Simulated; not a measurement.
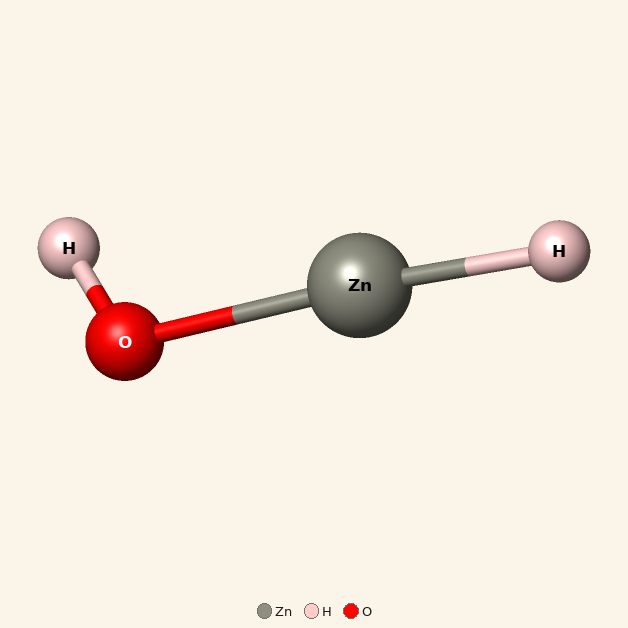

The computed structure is the end point of a PBE0-D4/def2-TZVP optimisation. Method: RKS PBE0-D4/def2-TZVPP.

Estimate the HOMO energy (Kohn–Sham orbital).

−8.20 eV.

What is the LUMO energy (Kohn–Sham orbital)?

−0.41 eV.

Timing: the PBE0-D4/def2-TZVPP run behind this (4 atoms in its input) took 0.55 s (wall time) on 4 threads (processor not recorded). The program was a development build.
